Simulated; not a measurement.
```
Y Mn C N
1.0
     6.23382    0.00000    0.00000
     0.00000    6.23382    0.00000
     0.00000    0.00000    6.23382
Y Mn C N
1 1 4 4
Direct
  0.50000 0.50000 0.50000
  0.00000 0.00000 0.00000
  0.18274 0.18274 0.18274
  0.18274 0.81726 0.81726
  0.81726 0.18274 0.81726
  0.81726 0.81726 0.18274
  0.29240 0.29240 0.29240
  0.29240 0.70760 0.70760
  0.70760 0.29240 0.70760
  0.70760 0.70760 0.29240
```

Space group P-43m; a structure generated by program, which may or may not match a known phase; spin-polarised.

Level of theory: DFT PBE, scalar-relativistic, plane waves, PAW.

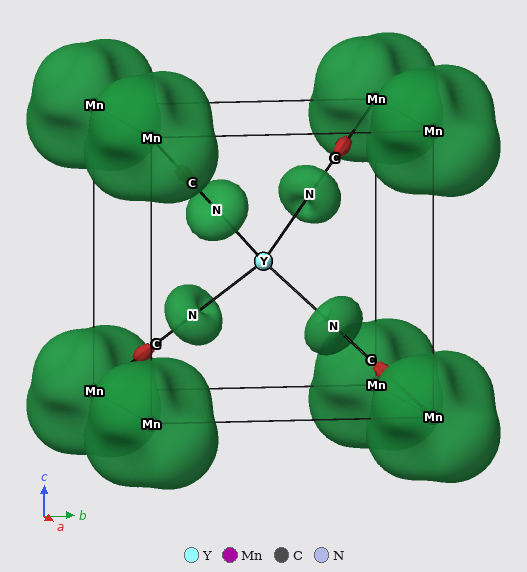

YMnC4N4. Isosurfaces of the spin density at +0.03 (green) and −0.03 e/Å³ (red), seen slightly off an axis. Sticks mark near contacts.

In a PAW calculation such maps are meaningful between the atoms, not at the nuclei.

> Which atoms carry the moments, and with what signs?

The largest spin moments sit on Mn: +2.7 μB in one cell of 10 atoms: parallel main moments, as they must be, since the calculation's own cell holds one magnetic site. The cell of the calculation (10 atoms) carries 4.0 μB of net spin moment.

The PBE cell relaxation behind this (10 atoms in its input) took 2.2 min of wall time on one thread of Intel Xeon Platinum 8488C (Sapphire Rapids), with a peak memory of 0.74 GiB. The command was `dft run input.yaml --threads 1 --pin off --max-ram 2560MiB --backend cpu --events-out ev --progress --plain --runs-dir out`. The host was shared, and the program was a development build.
